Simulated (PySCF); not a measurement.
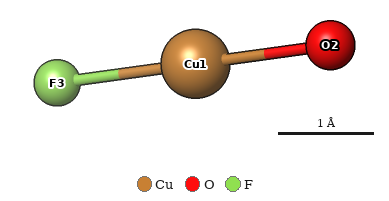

Fig. 1: The input geometry (ball-and-stick view, seen at a tilt; atoms are numbered from 1 in the order of the input). Sticks mark near contacts.

## Run report: CuOF, frequency calculation

System: CuOF, multiplicity 3.
Method: UKS-based PBE0, Cu def2-TZVP, O def2-TZVP, F def2-TZVP; non-relativistic Hamiltonian; density fitting (PySCF 2.14.0).

**The input**
```python
from pyscf import gto, scf, dft
mol = gto.M(atom='''
Cu    -0.000000     0.000000    -0.059791
O     -0.000000    -0.000000    -1.740622
F      0.000000     0.000000     1.663229''',
    basis={'Cu': 'def2-TZVP', 'O': 'def2-TZVP', 'F': 'def2-TZVP'},
    charge=0, spin=2)
mf = dft.UKS(mol, xc='PBE0')
mf.grids.atom_grid = (75, 302)
aux = {'Cu': 'def2-universal-JKFIT', 'O': 'def2-universal-JKFIT', 'F': 'def2-universal-JKFIT'}
mf = mf.density_fit(auxbasis=aux)
mf.conv_tol = 1e-09
mf.diis_space = 10
mf.max_cycle = 60
mf.verbose = 4
mf.kernel()
```

The script is an equivalent of the set-up of the self-consistent field. The run itself was carried out by a driver, which started from the orbitals of the step before it where there was one and computed the further properties.

Hardware: 4 threads of Intel Xeon @ 2.50GHz (Skylake/Cascade Lake), 16 GiB of memory available, shared host.

Command:
```bash
OMP_NUM_THREADS=4 python axn.py task.json out
```

**Log**
```
init E= -1815.17341149822
  alpha nocc = 24  HOMO = -0.362057790605149  LUMO = -0.0229536686320984
  beta  nocc = 22  HOMO = -0.346991070948944  LUMO = -0.197853810963091
  HOMO = -0.346991070949  LUMO = -0.197853810963  gap/eV = 4.05823
cycle= 1 E= -1815.17341149339  delta_E= 4.82e-09  |g|= 0.000154  |ddm|= 5.87e-05
  alpha nocc = 24  HOMO = -0.362099842740601  LUMO = -0.0229654253424982
  beta  nocc = 22  HOMO = -0.347027108717799  LUMO = -0.19785840654737
  HOMO = -0.347027108718  LUMO = -0.197858406547  gap/eV = 4.05909
cycle= 2 E= -1815.17341136666  delta_E= 1.27e-07  |g|= 0.000794  |ddm|= 0.000298
  alpha nocc = 24  HOMO = -0.362064347320316  LUMO = -0.022955453371992
  beta  nocc = 22  HOMO = -0.346996700211864  LUMO = -0.197853846376659
  HOMO = -0.346996700212  LUMO = -0.197853846377  gap/eV = 4.05838
cycle= 3 E= -1815.17341149841  delta_E= -1.32e-07  |g|= 4.65e-06  |ddm|= 0.000249
  alpha nocc = 24  HOMO = -0.362064514215561  LUMO = -0.0229555288494865
  beta  nocc = 22  HOMO = -0.346996814163407  LUMO = -0.197854106294361
  HOMO = -0.346996814163  LUMO = -0.197854106294  gap/eV = 4.05838
cycle= 4 E= -1815.17341149842  delta_E= -6.82e-12  |g|= 1.1e-06  |ddm|= 2.48e-06
  alpha nocc = 24  HOMO = -0.362064498026379  LUMO = -0.0229555317043761
  beta  nocc = 22  HOMO = -0.346996859167431  LUMO = -0.197854243280298
  HOMO = -0.346996859167  LUMO = -0.19785424328  gap/eV = 4.05838
Extra cycle  E= -1815.17341149842  delta_E= -5.91e-12  |g|= 2.35e-06  |ddm|= 3.14e-06
converged SCF energy = -1815.17341149842  <S^2> = 2.020259  2S+1 = 3.0134757
```

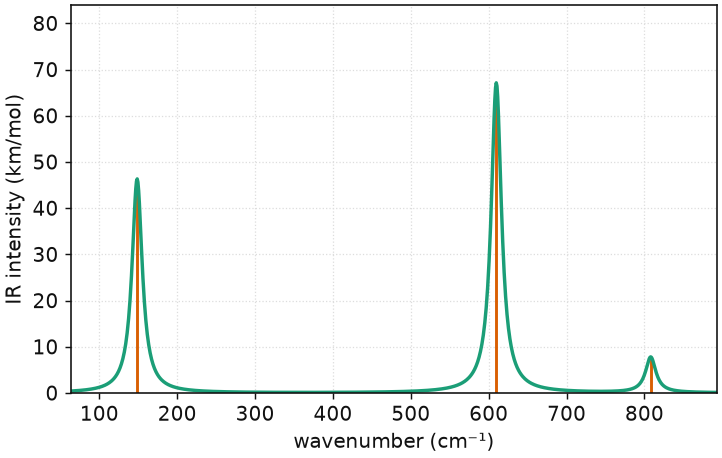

Fig. 2: Harmonic infrared spectrum, unscaled: sticks (degenerate modes added up, dark ones marked on the axis) with a Lorentzian envelope of 16 cm⁻¹ full width, scaled to the tallest stick. 4 modes from 149 to 808 cm⁻¹, none imaginary. The strongest line is at 610 cm⁻¹ (67 km/mol). All modes, in cm⁻¹ (km/mol): 149 (23), 149 (23), 610 (67), 808 (7.7).

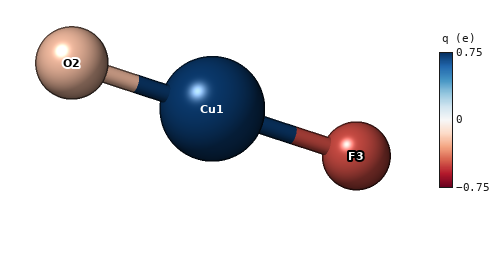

Fig. 3: Mulliken charges, as the colour of each atom (ball-and-stick view, seen at an oblique angle; atoms are numbered from 1 in the order of the input). By element: Cu +0.72, O −0.23 and F −0.49 e.

**Results in brief**

```csv
quantity,value
outcome,converged
total energy,−1815.173411 hartree
⟨S²⟩,2.020
zero-point energy,0.003907 hartree
dipole moment,1.93 D
"wavenumbers, lowest and highest",149 and 808 cm⁻¹
wall time,30 s (CPU time 1.9 min)
peak memory,1 GiB
```
